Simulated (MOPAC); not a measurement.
# PM7- run of CH8FGeNSi (SMILES C[N]([GeH3])[SiH2]F)

Aim: the vertical ionisation energy of CH8FGeNSi at PM7-, from 2 runs. 

The results are computed with MOPAC 23.2.5.

7 further runs of the same task are left out: 5 that didn't finish, 2 set aside as unsound or not needed.

**1. The structure to begin with**

The species is CH8FGeNSi (13 atoms), meant as a singlet with charge 0. As SMILES, `C[N]([GeH3])[SiH2]F`. The shape was relaxed beforehand at PM7-. This is one conformer, not always the lowest.

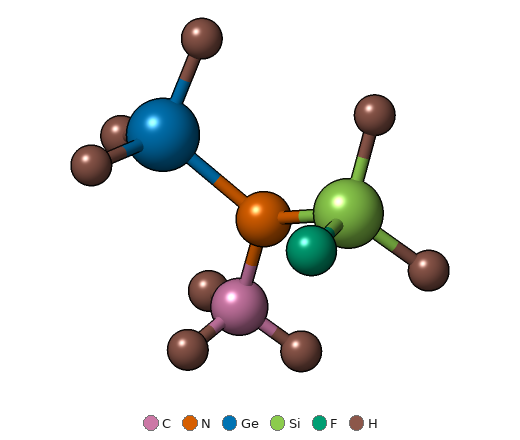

Viewed from a chosen angle; carbon pink, nitrogen orange, germanium blue, silicon green, fluorine teal, hydrogen brown.

**2. Vibrational wavenumbers at PM7-**

File job.mop:

```
PM7- THERMO(298,398,100) FORCE THREADS=1 AUX(PRECISION=6)
CH8FGeNSi charge 0
C[N]([GeH3])[SiH2]F
C -1.423628 1 -0.525326 1 0.374335 1
N -0.128881 1 0.146067 1 0.255518 1
Ge 1.312835 1 -1.058673 1 0.307104 1
Si 0.071800 1 1.643672 1 -0.615739 1
F 0.102115 1 1.440476 1 -2.187010 1
H -1.419407 1 -1.175094 1 1.275068 1
H -1.679313 1 -1.162500 1 -0.495118 1
H -2.259822 1 0.186937 1 0.523250 1
H 1.006553 1 -1.999847 1 1.457646 1
H 2.574675 1 -0.266012 1 0.593915 1
H 1.424417 1 -1.822723 1 -0.997809 1
H -1.043368 1 2.535636 1 -0.302034 1
H 1.349684 1 2.227961 1 -0.210306 1
```

Started as:

```sh
$ mopac job.mop
```

job.out:

```text
MOPAC v23.2.5
PM7- CALCULATION RESULTS
[...]
           Empirical Formula: C H8 N Ge Si F  =    13 atoms
      MOLECULAR POINT GROUP   :   C1
[...]
 DIPOLE           X         Y         Z       TOTAL
 POINT-CHG.     0.109     1.572    -2.941     3.336
 HYBRID        -0.670     0.391     1.298     1.513
 SUM           -0.561     1.963    -1.642     2.620
          GRADIENT NORM =   0.00701
[...]
          ZERO POINT ENERGY      51.712 KCAL/MOL
[...]
 FREQUENCY            54.00         Ge 3 -- H 11         +27.4% (614.1%)      0.4%
[...]
 FREQUENCY            66.51         C  1 -- Si 4         +14.6% (485.8%)      0.6%
[...]
 FREQUENCY          2316.43         Si 4 -- H 13         +76.2% ( 87.1%)     99.4%
[...]
 FREQUENCY          2633.04         C  1 -- H  7         +50.8% ( 74.1%)     98.2%
[...]
 FREQUENCY          2633.40         C  1 -- H  8         +63.1% ( 82.7%)     99.6%
[...]
 FREQUENCY          2740.44         C  1 -- H  6         +34.9% ( 56.8%)     95.8%
[...]
   TEMP. (K)   PARTITION FUNCTION   H.O.F.    ENTHALPY  HEAT CAPACITY ENTROPY
                                   KCAL/MOL   CAL/MOLE    CAL/K/MOL  CAL/K/MOL
 298.00  VIB.     0.3161D+03                  3674.5855    23.8188    23.7694
         ROT.     0.3465D+06                   888.2803     2.9808    28.3288
         INT.     0.1095D+09                  4562.8658    26.7996    52.0982
         TRA.     0.1843D+28                  1480.4672     4.9680    40.9981
         TOT.                     -100.347    6043.3330    31.7676    93.0963
 298.00  VIB.     0.3161D+03                  3674.5855    23.8188    23.7694
         ROT.     0.3465D+06                   888.2803     2.9808    28.3288
[...]
           FORCE CONSTANT IN CARTESIAN COORDINATES (Millidynes/A)
    ATOM   CHEMICAL       X               Y               Z
   NUMBER   SYMBOL  FORCE CONSTANT  FORCE CONSTANT  FORCE CONSTANT
      1       C        7.284246        6.289779        5.880180
      2       N        7.913828        5.288343        1.463960
      3      Ge        3.259591        3.013239        3.010666
      4      Si        5.546487        5.689366        6.477613
      5       F        0.346574        0.372750        5.338890
      6       H        1.300804        1.662270        2.449328
      7       H        1.434224        0.990799        2.964352
      8       H        1.386629        3.356360        0.625061
      9       H        0.846579        0.829476        1.284128
     10       H        2.309653        0.274658        0.385574
[...]
 * JOB ENDED NORMALLY *
[...]
```

Run time: 0.49 s. Hardware: 1 thread of AMD EPYC 7R43 (Zen 3), shared host.

**3. The doublet cation: the energy at PM7-**

File job.mop:

```
DISP 1SCF CHARGE=1 PM7- AUX(PRECISION=9) THREADS=1
CH8FGeNSi

C     -1.423628 +1    -0.525326 +1     0.374335 +1
N     -0.128881 +1     0.146067 +1     0.255518 +1
Ge     1.312835 +1    -1.058673 +1     0.307104 +1
Si     0.071800 +1     1.643672 +1    -0.615739 +1
F      0.102115 +1     1.440476 +1    -2.187010 +1
H     -1.419407 +1    -1.175094 +1     1.275068 +1
H     -1.679313 +1    -1.162500 +1    -0.495118 +1
H     -2.259822 +1     0.186937 +1     0.523250 +1
H      1.006553 +1    -1.999847 +1     1.457646 +1
H      2.574675 +1    -0.266012 +1     0.593915 +1
H      1.424417 +1    -1.822723 +1    -0.997809 +1
H     -1.043368 +1     2.535636 +1    -0.302034 +1
H      1.349684 +1     2.227961 +1    -0.210306 +1
```

Started as:

```sh
$ mopac job.mop
```

job.out (excerpt; [...] marks lines left out):

```text
MOPAC v23.2.5
PM7- CALCULATION RESULTS
[...]
           Empirical Formula: C H8 N Ge Si F  =    13 atoms
      MOLECULAR POINT GROUP   :   C1
[...]
     SCF FIELD WAS ACHIEVED
[...]
                              SUM =         89.39855 KCAL/MOL = FINAL HEAT OF FORMATION
          TOTAL ENERGY            =      -1066.11437 EV
          ELECTRONIC ENERGY       =      -3302.50012 EV
          CORE-CORE REPULSION     =       2236.38575 EV
          COSMO AREA              =        150.13 SQUARE ANGSTROMS
          COSMO VOLUME            =        150.87 CUBIC ANGSTROMS
          IONIZATION POTENTIAL    =         16.130118 EV
          ALPHA SOMO LUMO (EV)    =        -16.130 -6.113
          BETA  SOMO LUMO (EV)    =        -16.137 -7.555
          NO. OF ALPHA ELECTRONS  =         16
          NO. OF BETA  ELECTRONS  =         15
          MOLECULAR WEIGHT        =        153.7548         POINT GROUP:  C1
[...]
                             CARTESIAN COORDINATES
   1    C       -1.423628000    -0.525326000     0.374335000
[...]
              NET ATOMIC CHARGES AND DIPOLE CONTRIBUTIONS
  ATOM NO.   TYPE          CHARGE      No. of ELECS.   s-Pop       p-Pop       d-Pop
    1          C          -0.317388        4.3174     1.06827     3.24912
    2          N          -0.266461        5.2665     1.60959     3.65687
    3         Ge           0.187900        3.8121     1.04949     2.76261
    4         Si           0.375213        3.6248     0.88195     2.50296     0.23987
    5          F          -0.281455        7.2815     1.92545     5.35600
    6          H           0.208752        0.7912     0.79125
    7          H           0.230739        0.7693     0.76926
    8          H           0.204212        0.7958     0.79579
    9          H           0.118879        0.8811     0.88112
   10          H           0.129412        0.8706     0.87059
   11          H           0.143569        0.8564     0.85643
   12          H           0.135887        0.8641     0.86411
[...]
 DIPOLE           X         Y         Z       TOTAL
 POINT-CHG.    -1.174    -0.837     3.485     3.771
 HYBRID        -0.659    -0.626    -0.867     1.256
 SUM           -1.833    -1.463     2.619     3.515
[...]
                    (S**2)  =    0.765328
[...]
 * JOB ENDED NORMALLY *
[...]
```

Run time: 0.06 s. Hardware: 1 thread of AMD EPYC 7R43 (Zen 3), shared host.

**4. Results**

Level: PM7-.

```
                                          quantity            value
                    run 2, PM7-: heat of formation  -100.3 kcal/mol
           run 2, PM7-: lowest harmonic wavenumber          54 cm⁻¹
          run 2, PM7-: highest harmonic wavenumber        2740 cm⁻¹
                    run 2, PM7-: zero-point energy     216.4 kJ/mol
                      doublet cation: total energy     -39.17898 Eh
        doublet cation: HOMO energy (over α and β)        -16.13 eV
        doublet cation: LUMO energy (over α and β)         -7.55 eV
                 doublet cation: heat of formation    89.4 kcal/mol
                              doublet cation: ⟨S²⟩            0.765
vertical ionisation energy (to the doublet cation)         8.228 eV
```

The vertical ionisation energy comes to 8.23 eV (190 kcal/mol). All 33 modes (run 2, PM7-) are real, so the shape is a minimum at this level.
